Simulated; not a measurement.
# Single-point calculation, with input and output: Sn2C3

- system: Sn2C3 (R-3m, 5 atoms in the cell)
- method: DFT, PBE, plane waves, PAW, no spin polarisation

The structure was made by swapping elements on the sites of another compound; it need not be a known phase. Figures and captions count atoms from 1; the log counts them from 0 in places.

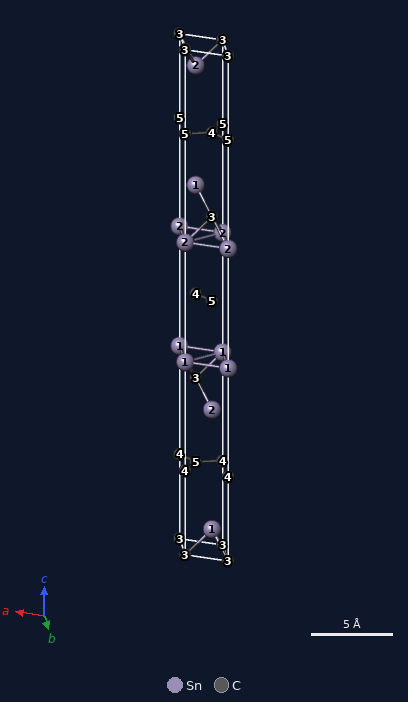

Figure 1. The structure (ball-and-stick view of the cell 3 times as large as that of the calculation, set on its symmetry axes, seen at an oblique angle; atoms are numbered from 1 in the order of the input).

## Input file
```yaml
crystal:
  lattice:
    - [1.4463814233, 0.8350687041, 11.1267105259]
    - [-1.4463814233, 0.8350687041, 11.1267105259]
    - [0.0, -1.6701374082, 11.1267105259]
  atoms:
    - { symbol: Sn, position: [0.3816385296, 0.3816385296, 0.3816385296] }
    - { symbol: Sn, position: [0.6183614704, 0.6183614704, 0.6183614704] }
    - { symbol: C, position: [0.0, 0.0, 0.0] }
    - { symbol: C, position: [0.1666558079, 0.1666558079, 0.1666558079] }
    - { symbol: C, position: [0.8333441921, 0.8333441921, 0.8333441921] }
basis:
  ecutwfc: 420
  xc_grid: 3
kpoints:
  mp_grid: { grid: [12, 12, 12] }
hamiltonian:
  xc: pbe
scf:
  occupations: { method: gaussian, width: 0.1 }
output:
  forces: true
  eigenvalues: true
  stress: true
```

Hardware: 1 thread of Intel Xeon @ 2.70GHz, 189 GiB of memory available, shared host.

Launched with:
```bash
dft run input.yaml --threads 1 --pin off --max-ram 2560MiB --backend cpu --events-out ev --progress --plain --runs-dir out
```

## Output
```
basis.fft_grid_basis auto: the FFT boxes are laid along the combinations [[1, 0, -1], [0, 1, -1], [0, 0, 1]] of the cell's own vectors, 2.893, 2.893 and 11.251 Å long. The dense box has 20×20×80 points. Along the cell's own vectors, as sized, it would have 80×80×80, 16.00 times as many. Of the 12 symmetry operations that the crystal satisfies within crystal.symmetry.tolerance (time reversal apart; of a slab, those that keep its plane) the dense box along the cell's own vectors carries 12, and the one as laid loses 8 of those. basis.fft_grid_basis: typed keeps the cell's own vectors: state it where this run's energies or levels are differenced outside the engine with another run's, or held beside a run that keeps those vectors.
Engine: dft, x86_64-unknown-linux-gnu
Pseudopotentials: kind: paw
Pseudopotential: Sn, paw, valence charge 14, recommended cutoff 420 eV (normal), Sn.paw
Pseudopotential: C, paw, valence charge 4, recommended cutoff 420 eV (normal), C.paw
Functional definition: PBE
  parameter kappa = 0.804
  parameter beta = 0.06672455060314922
  exchange = pbe_x(kappa = kappa, mu = beta*pi^2/3)
  correlation = pbe_c(beta = beta)
Crystal: 5 atoms, lattice volume = 80.635 Å³
Basis set: ecut = 420 eV, 1567 PW (Γ), FFT grids on a1−a3, a2−a3, a3, exchange–correlation on 60×60×240 points (27 copies of the dense FFT grid, shifted against one another)
Bands: 25, of which v1, the nominal top of the filled ones, is band 20 counted from 1 (19 counted from 0)
Symmetry: 12 space group operations
Space group: R-3m (ITA 166), of the structure as read, at distance tolerance 4.3e-5 Å
k-points: 189 of 1728
Non-local potential: Sn, projectors of the file, l = 0: 2, l = 1: 2, l = 2: 2, l = 3: 2
Non-local potential: C, projectors of the file, l = 0: 2, l = 1: 2, l = 2: 1
PAW form: soft (Blöchl's): semilocal exchange-correlation on the pseudo side does not see the compensation charge
PAW one-centre angular grid: Sn, 590 points (default); XC on 64 Gauss nodes
PAW one-centre angular grid: C, 110 points (default); XC on 64 Gauss nodes
Initial density: superposition of atomic densities (neutral atoms: chi_scale 0, normalization atom), corrected by the library's trained network
Initial wavefunctions: pseudopotential atomic-orbital guess
Functional: x = pbe(κ = 0.804, μ = 0.2195149727645171), c = pbe(β = 0.06672455060314922)
SCF iter   1: F=—  HF=-12793.784585 eV  |F-HF|=—  |Δ(HF+E_count)|=         —  Δρ=3.99e-3  dr2=3.30e-2  ethr=1.77e-3  ⟨swp⟩=6.4  Hψ=22810  notcnv=0
preconditioner: auto → LDOS  [metal: Δε(μ)=0.004 eV  Ē_g=17.079 eV  σ=0.100 eV  W_gap=0.02  n_scr=8 (ndim 8)  ℏωp=26.2 eV  f_vac=0.102  D(μ)=1.83/eV (n_scr^D=6)  β→1.0]
SCF iter   2: F=—  HF=-12793.785057 eV  |F-HF|=—  |Δ(HF+E_count)|=   4.72e-4  Δρ=2.84e-3  dr2=2.03e-2  ethr=8.26e-5  ⟨swp⟩=2.0  Hψ=10697  notcnv=0  defer=64
SCF iter   3: F=—  HF=-12793.781633 eV  |F-HF|=—  |Δ(HF+E_count)|=   3.42e-3  Δρ=6.32e-4  dr2=1.27e-3  ethr=5.09e-5  ⟨swp⟩=2.0  Hψ=8641  notcnv=0  defer=64
SCF iter   4: F=—  HF=-12793.781551 eV  |F-HF|=—  |Δ(HF+E_count)|=   8.16e-5  Δρ=1.39e-4  dr2=3.62e-5  ethr=3.18e-6  ⟨swp⟩=2.3  Hψ=8349  notcnv=0  defer=64
SCF iter   5: F=—  HF=-12793.781555 eV  |F-HF|=—  |Δ(HF+E_count)|=   4.38e-6  Δρ=3.95e-5  dr2=9.97e-7  ethr=9.06e-8  ⟨swp⟩=2.4  Hψ=8365  notcnv=0  defer=64
SCF iter   6: F=—  HF=-12793.781556 eV  |F-HF|=—  |Δ(HF+E_count)|=   4.14e-7  Δρ=1.32e-5  dr2=3.90e-7  ethr=2.50e-10  ⟨swp⟩=9.3  Hψ=24786  notcnv=0
SCF iter   7: F=-12793.781556 eV  HF=-12793.781556 eV  |F-HF|=2.01e-8  |Δ(HF+E_count)|=   3.28e-8  Δρ=3.69e-6  dr2=2.81e-8  ethr=2.50e-10  ⟨swp⟩=3.4  Hψ=16087  notcnv=0
SCF 1 converged in 7 iterations: F = -12793.781556 eV  dr2 = 2.81e-8
  greatest PAW one-centre occupation: 0.992 electrons in one spin orbital (limit 2), on the Sn atom at site 1 (counted from 0), in its partial waves of l = 2
```

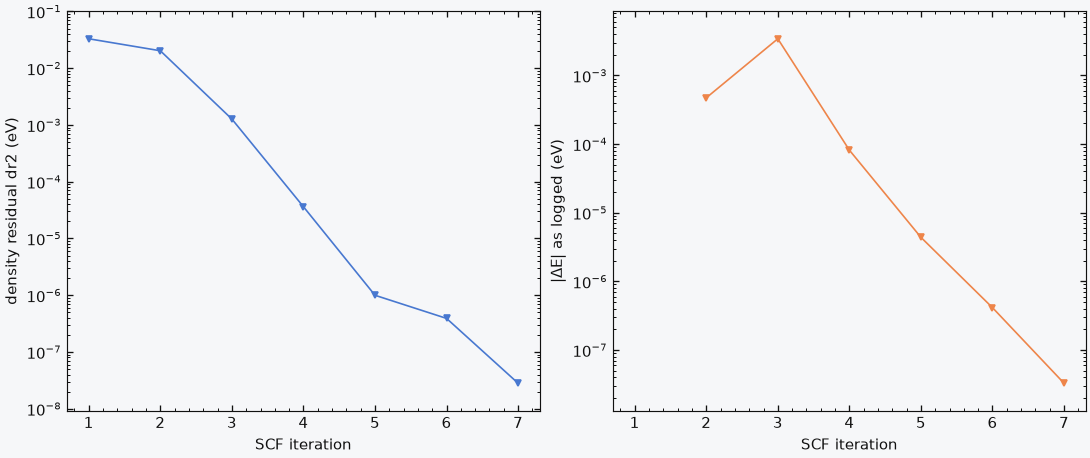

Figure 2. Convergence of the self-consistent field: density residual dr2 and size of the energy change against the SCF iteration. The residual falls at every step.

```
SCF converged after 7 iterations
Free energy (F): -12793.781556 eV
Harris-Foulkes:  -12793.781556 eV  (|F-HF|=2.01e-8)
Internal energy: -12793.771440 eV  (E = F + TS)
E sigma→0 (E₀):  -12793.776498 eV
Entropy (-TS):   -0.010116 eV (-2.023 meV/atom)
Fermi energy:    9.618696 eV
--- Per-component energies (eV) ---
  E_band       = -183.117265
  E_kinetic    = 628.723553
  E_local      = -4167.001707  (includes V_loc(G=0)·N_el)
  E_nonlocal   = 15.177833
  E_hartree    = 2218.368036
  E_xc         = -906.190175
  E_vxc        = -366.860392  (∫ρ·V_xc dr)
  E_paw        = -8569.675215  (= ΣΔE_a)
  E_vpaw       = -729.882885  (= ΣTr[D̂ρ^β])
  E_aug_tail   = 0.000016  (compensation charges beyond the density's cutoff)
  E_ewald      = -2013.173780
  E_smearing   = -0.010116  (= −TS)
  E_closure    = -0.000000  (closes the sum)
  Σ components = -12793.781556   (vs F -12793.781556, Δ=0.00e0)
--- Forces (eV/Å), atoms counted from 1 ---
  atom   1  Sn     0.00000000    -0.00000000    -0.00059686
  atom   2  Sn     0.00000000     0.00000000     0.00059686
  atom   3  C      0.00000000     0.00000000    -0.00000000
  atom   4  C      0.00000000    -0.00000000     0.00007462
  atom   5  C      0.00000000     0.00000000    -0.00007462
  max |Σ_I F_I| component: 3.29e-32 eV/Å
--- Stress (GPa, compression-positive) ---
        0.007027       0.000000       0.000000
        0.000000       0.007027       0.000000
        0.000000       0.000000       0.041846
  P = ⅓ Tr σ = 0.0186 GPa (0.186 kbar)
--- Band table (eV; the first three rows and the last of 189) ---
  k-point 0: bands = ["-12.2962", "-12.2962", "-12.2880", "-12.2880", "-12.2740", "-12.2517", "-11.8543", "-11.8543", "-11.8457", "-11.8457", "-7.0654", "-5.8402", "-2.3524", "2.0011", "3.8096", "6.0289", "6.0289", "6.3009", "10.9388", "10.9388", "12.0261", "12.4852", "14.6088", "14.6088", "15.1169"]
  k-point 1: bands = ["-12.3101", "-12.3026", "-12.2616", "-12.2537", "-12.2439", "-12.2225", "-11.8812", "-11.8707", "-11.8619", "-11.8482", "-6.9446", "-5.6720", "-2.1868", "2.1633", "3.9474", "5.4054", "5.8263", "6.4666", "10.2213", "10.7798", "12.2831", "12.8612", "14.7144", "15.0278", "15.0935"]
  k-point 2: bands = ["-12.3558", "-12.3466", "-12.1661", "-12.1600", "-12.1590", "-12.1378", "-11.9552", "-11.9331", "-11.8799", "-11.8576", "-6.5845", "-5.1709", "-1.6829", "2.6401", "3.9797", "4.3546", "5.3389", "6.9341", "8.6920", "10.3722", "12.7389", "13.1337", "14.5408", "14.7282", "15.5236"]
  k-point 188: bands = ["-12.2962", "-12.2962", "-12.2880", "-12.2880", "-12.2740", "-12.2517", "-11.8543", "-11.8543", "-11.8457", "-11.8457", "-7.0651", "-5.8412", "-2.3465", "1.9089", "4.0728", "6.0149", "6.0288", "6.0288", "10.9388", "10.9388", "12.4852", "12.8539", "13.8857", "14.6088", "14.6088"]
```

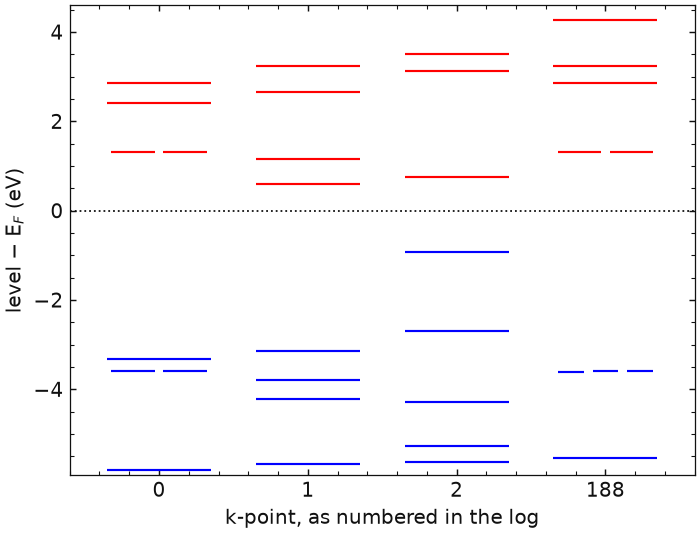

Figure 3. Kohn–Sham levels near the Fermi level (dotted) at the few k-points that the log prints; levels within 0.02 eV of each other stand side by side. The system is metallic on the full mesh.

## Summary

| quantity | value |
| --- | --- |
| outcome | converged |
| space group (tolerance 0.01 Å) | R-3m (166) |
| electrons treated | 40 |
| free energy | −12793.7816 eV |
| Fermi energy | 9.619 eV |
| gap on the k-point mesh | none (metallic) |
| pressure | 0.02 GPa |
| largest force (length of the vector) | 0.001 eV/Å |
| wall time | 23 s |
| peak memory | 0.59 GiB |

Settings chosen away from the usual ones: basis.xc_grid set to 3.
